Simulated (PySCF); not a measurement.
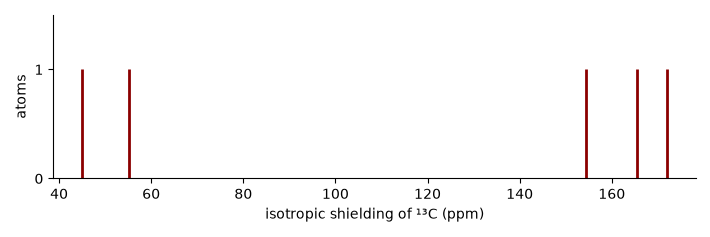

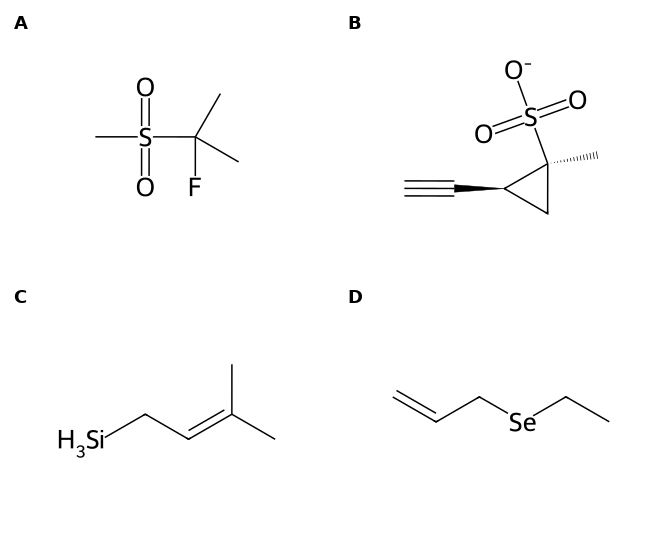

The sticks are computed shieldings of one of the molecules, for one fixed geometry (PBE0-D3(BJ)/def2-SVP) with near-equal lines merged to their mean. Low shielding means a high chemical shift. Method: GIAO mPW1PW91/pcSseg-1 NMR shielding, non-relativistic, gas phase (PySCF 2.14.0).

> Match the spectrum to a structure.

C, `CC(C)=CC[SiH3]`. Its 5 C atoms give lines at 45.1, 55.2, 154.5, 165.5, 171.9 ppm.

Time and hardware: 4 timed runs behind this (mPW1PW91/pcSseg-1 NMR shielding; inputs of 16 to 18 atoms) took 19 to 36 s of wall time each, on one thread (processor not recorded).
